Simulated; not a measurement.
Geometry relaxation, with input and output: CHO2Si

CHO2Si, multiplicity 2, SMILES O[Si]1=[C]O1, set up with UKS BHLYP/def2-SVP.

It belongs to a series of runs on one base structure; here: end point A relaxed.

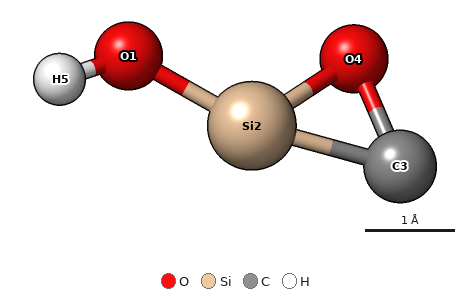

*The input geometry (ball-and-stick view, seen at a tilt; atoms are numbered from 1 in the order of the input).*

Bond lengths as drawn: C–O 1.47 Å, C–Si 1.77 Å, H–O 0.95 Å and O–Si 1.60 to 1.68 Å.

Input
```yaml
crystal:
  periodic: [false, false, false]
  atoms:
    - { symbol: O, position_ang: [-0.43287, 1.23006, -0.30848] }
    - { symbol: Si, position_ang: [-0.17435, -0.33624, -0.09448] }
    - { symbol: C, position_ang: [0.55149, -1.8702, 0.40228] }
    - { symbol: O, position_ang: [1.23332, -0.62534, 0.77446] }
    - { symbol: H, position_ang: [-1.17758, 1.60173, -0.77378] }
magnetization:
  spin_polarized: true
  initial_magnetization: 1
basis:
  gaussian: { orbitals: def2-SVP }
hamiltonian:
  xc: bhlyp
relax:
  f_tol: 0.015
  max_steps: 40
```

Machine: 1 CPU thread, shared host.

Command:
```bash
dft run input.yaml --threads 1 --pin off --max-ram 2048MiB --backend cpu --events-out ev --progress --plain --runs-dir out
```

Output
```
Error: YAML parse error: error: line 15 column 7: hamiltonian.xc: unknown variant `bhlyp`, expected one of `lda`, `lda-pw`, `pw92`, `pbe`, `pbesol`, `rpbe`, `revpbe`, `blyp`, `pbe0`, `revpbe0`, `b3lyp`, `b3lyp5`, `hse06`, `wpbeh`, `hiss`, `lc_wpbe`, `cam_b3lyp`, `hf`, `r2scan`, `r2scanh`, `r2scan0`, `r2scan50`
  --> <input>:15:7
   |
13 |   gaussian: { orbitals: def2-SVP }
14 | hamiltonian:
15 |   xc: bhlyp
   |       ^ hamiltonian.xc: unknown variant `bhlyp`, expected one of `lda`, `lda-pw`, `pw92`, `pbe`, `pbesol`, `rpbe`, `revpbe`, `blyp`, `pbe0`, `revpbe0`, `b3lyp`, `b3lyp5`, `hse06`, `wpbeh`, `hiss`, `lc_wpbe`, `cam_b3lyp`, `hf`, `r2scan`, `r2scanh`, `r2scan0`, `r2scan50`
16 | relax:
17 |   f_tol: 0.015
   |
```

What the run reported

| quantity | value |
| --- | --- |
| outcome | refused by the program |

The program refused the input: “YAML parse error: error: line 15 column 7: hamiltonian.xc: unknown variant `bhlyp`, expected one of `lda`, `lda-pw`, `pw92`, `pbe`, `pbesol`, `rpbe`, `revpbe`, `blyp`, `pbe0`, `revpbe0`, `b3lyp`, `b3lyp5`, `hse06`, `wpbeh`, `hiss`, `lc_wpbe`, `cam_b3lyp`, `hf`, `r2scan`, `r2scanh`, `r2scan0`, `r2scan50` --> …”

The BHLYP/def2-SVP relaxation behind this (5 atoms in its input) lasted 0.13 s of wall time on one thread (processor not recorded). The program was a development build.
